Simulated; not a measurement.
# Calculations on C4H4ClN

**1. Relaxation**

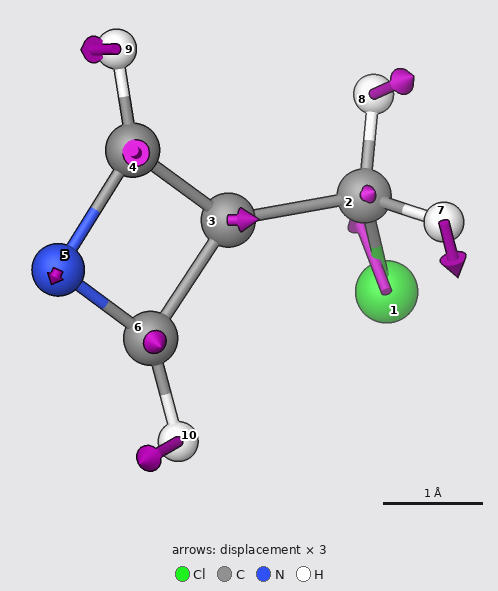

A relaxation of C4H4ClN. The starting structure is drawn; purple arrows show the displacements, 3 times their true length. The two geometries are superimposed by the best rigid fit.

The picture is a ball-and-stick view, seen at a tilt.

The run was meant to prepare an end point of a later path (torsion) calculation, from a guessed geometry; whether the relaxed structure still is that end point isn't judged here.

Computed with RKS PBE0-D4/def2-SVP.

The input:
```yaml
crystal:
  periodic: [false, false, false]
  atoms:
    - { symbol: Cl, position_ang: [-1.776, -0.2584, 1.7619] }
    - { symbol: C, position_ang: [-0.4882, -0.9639, 0.8597] }
    - { symbol: C, position_ang: [0.0595, 0.0233, -0.172] }
    - { symbol: C, position_ang: [0.5854, -0.0029, -1.4377] }
    - { symbol: "N", position_ang: [0.8544, 1.4139, -1.3592] }
    - { symbol: C, position_ang: [0.4395, 1.4424, -0.14] }
    - { symbol: H, position_ang: [0.3052, -1.2552, 1.5895] }
    - { symbol: H, position_ang: [-0.8285, -1.8428, 0.3626] }
    - { symbol: H, position_ang: [0.5951, -0.7386, -2.1806] }
    - { symbol: H, position_ang: [0.3367, 2.1311, 0.7188] }
basis:
  gaussian: { orbitals: def2-SVP }
hamiltonian:
  xc: pbe0
  dispersion: d4
relax:
  f_tol: 0.015
  max_steps: 40
output:
  orbitals: {}
```

Run as
```bash
dft run input.yaml --threads 2 --pin off --max-ram 3072MiB --backend cpu --events-out ev --progress --plain --runs-dir out
```

> What happened in the run?

The largest move after the best rigid fit is that of Cl1, 0.38 Å. Largest moves by element: Cl 0.38 Å, H 0.32 Å, C 0.18 Å, N 0.06 Å. Near-neighbour distances that change, for instance: C4–N5 1.444 → 1.530 Å, Cl1–C2 1.723 → 1.806 Å, C3–C6 1.469 → 1.551 Å, C2–C3 1.529 → 1.466 Å. Among the angles between lasting bonds that change: N5–C6–H10 141.2° → 127.8°, C3–C6–H10 126.5° → 136.6°, N5–C4–H9 136.6° → 127.2°. Among other motions, torsion angles change about C2–C3 by about 20°. After 9 accepted moves (12 points after the start) the energy has fallen by 73.7 kJ/mol. The largest force component goes from 4.5 to 0.0034 eV/Å. The line search rejected the trial steps at points 5, 8, 10 of the run, counted from 0. Cost: 16 s on 2 threads of AMD EPYC 9R45 96-Core Processor (Zen 5), with other jobs on the host, peak memory 0.27 GiB.

**2. Relaxation**

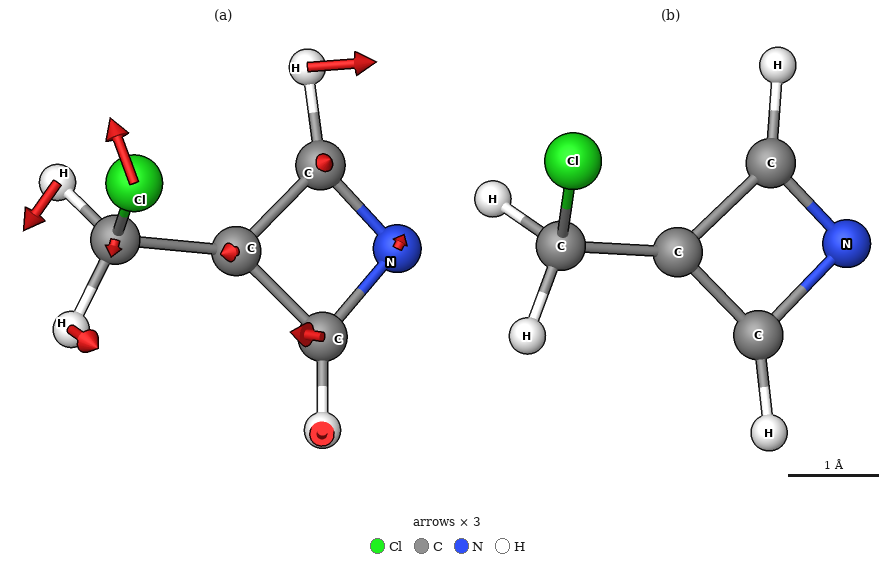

The structure of C4H4ClN before (left) and after (right) a relaxation, at one scale. The red arrows give the displacements, magnified 3 times.

The picture is a ball-and-stick view, seen at a tilt.

The run was meant to prepare an end point of a later path (torsion) calculation, from a guessed geometry; whether the relaxed structure still is that end point isn't judged here.

Theory: RKS PBE0-D4/def2-SVP. Settings: no spin polarisation; force threshold 0.015 eV/Å; at most 40 steps.

### Describe what moved and what it gained.

After 9 accepted moves (10 points after the start) the energy has fallen by 75.3 kJ/mol. Largest force component: 4.3 eV/Å at the start, 0.013 eV/Å at the end. The line search rejected the trial step at point 7 of the run, counted from 0. The Cl atom moves most after the best rigid fit: 0.27 Å. By element the largest moves are Cl 0.27 Å, H 0.26 Å, C 0.15 Å, N 0.06 Å. Near-neighbour distances that change, for instance: C–N 1.444 → 1.530 Å, C–Cl 1.723 → 1.806 Å, C–C 1.469 → 1.551 Å, C–C 1.529 → 1.466 Å. Among the angles between lasting bonds that change: N–C–H 141.2° → 127.9°, C–C–H 126.5° → 136.5°, N–C–H 136.6° → 127.2°. The run took 14 s on 2 threads of AMD EPYC 9R45 96-Core Processor (Zen 5) (shared host), peak memory 0.27 GiB.

**3. Path**

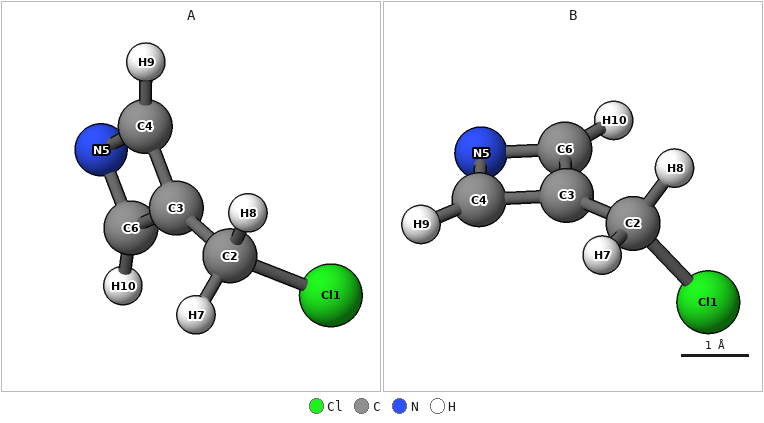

The two relaxed end points of a path for C$_{4}$H$_{4}$ClN. The picture is a ball-and-stick view, seen from a free direction.

These are results of an electronic-structure code, RKS PBE0-D4/def2-SVP, not measurements.

Input file:
```yaml
crystal:
  periodic: [false, false, false]
  atoms:
    - { symbol: Cl, position_ang: [-2.017386, -0.419165, 1.528818] }
    - { symbol: C, position_ang: [-0.437281, -1.002088, 0.877976] }
    - { symbol: C, position_ang: [0.102372, -0.044078, -0.091067] }
    - { symbol: C, position_ang: [0.408878, 0.005899, -1.391259] }
    - { symbol: "N", position_ang: [0.843204, 1.471865, -1.347684] }
    - { symbol: C, position_ang: [0.544526, 1.442588, -0.105231] }
    - { symbol: H, position_ang: [0.219841, -1.125498, 1.751356] }
    - { symbol: H, position_ang: [-0.605329, -1.983598, 0.414635] }
    - { symbol: H, position_ang: [0.404225, -0.656187, -2.259958] }
    - { symbol: H, position_ang: [0.620049, 2.259162, 0.625415] }
basis:
  gaussian: { orbitals: def2-SVP }
hamiltonian:
  xc: pbe0
  dispersion: d4
neb:
  order_check: false
  images: 5
  f_tol: 0.05
  max_iterations: 60
  initial_path: idpp
  final_atoms:
    - { symbol: Cl, position_ang: [-0.10178393, -0.75168425, 2.45769785] }
    - { symbol: C, position_ang: [-0.68098709, -0.95947488, 0.7593919] }
    - { symbol: C, position_ang: [0.01263232, -0.02873522, -0.1352682] }
    - { symbol: C, position_ang: [0.84604484, -0.07032989, -1.17940808] }
    - { symbol: "N", position_ang: [0.9653034, 1.45098576, -1.2880286] }
    - { symbol: C, position_ang: [0.17679841, 1.5060906, -0.28357552] }
    - { symbol: H, position_ang: [-0.49849606, -2.00235347, 0.46678047] }
    - { symbol: H, position_ang: [-1.76572574, -0.77924552, 0.78881205] }
    - { symbol: H, position_ang: [1.33170461, -0.81776409, -1.8108372] }
    - { symbol: H, position_ang: [-0.20239176, 2.40141097, 0.22743634] }
```

Command:
```bash
dft run input.yaml --threads 2 --pin off --max-ram 3072MiB --backend cpu --events-out ev --progress --plain --runs-dir out
```

### What barrier does the band find between them, and by what path?

The two ends have the same energy, and the highest point, image 3, lies 3.29 kcal/mol above the start. The motion is a rotation about the C2–C3 bond by about 125°. No bond forms or breaks between the ends. The band converged in 6 iterations. The largest component of the band force went from 1.1 to 0.013 eV/Å. The climbing image converged on the top of the path. Its vibrational analysis gives one imaginary mode (115i cm⁻¹), as a transition state must have.

Energies of the converged images:

```csv
image,path (Å),E (kcal/mol)
0,0.00,0.00
1,0.65,0.76
2,1.30,2.41
3,1.96,3.29
4,2.61,2.41
5,3.26,0.76
6,3.91,0.00
```

The geometry at the top of the path:

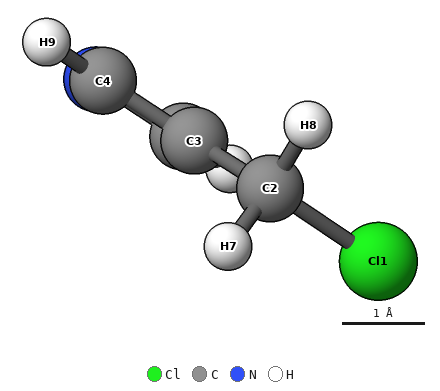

Cost: 39 s on 2 threads of AMD EPYC 9R45 96-Core Processor (Zen 5), with other jobs on the host, peak memory 0.26 GiB.
